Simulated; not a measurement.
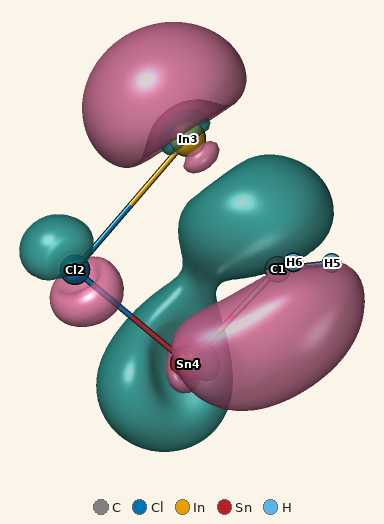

CH$_{2}$ClInSn (charge +1, doublet). The LUMO (β) at ±0.08 Å⁻³ᐟ² (teal and pink are the two phases), seen across its widest extent.

Geometry: BLYP-D3(BJ)/def2-SVP; core potentials replace the inner electrons of In and Sn.

All numbers below come from isolated molecule in a Gaussian basis; Kohn-Sham density functional theory, functional PBE0.

```xyz
6

C    -1.7336    0.4739    0.2263
Cl   -3.1424   -0.0300    3.3065
In   -4.3687    0.2426    0.6661
Sn   -0.9049   -0.2842    2.1744
H    -1.4452   -0.0114   -0.7297
H    -1.7391    1.5807    0.1010
```

Question: Where does this orbital lie, and at what energy?

Answer: Its weight (Hirshfeld) is mainly on C1 (about 35 %), In3 (about 30 %) and Sn4 (about 25 %). Its energy is −8.10 eV.

The run behind this (6 atoms in its input) took 21 s (wall time) on 2 threads of Intel Xeon Platinum 8259CL (Skylake/Cascade Lake). The host was shared with other jobs. The program was a development build.
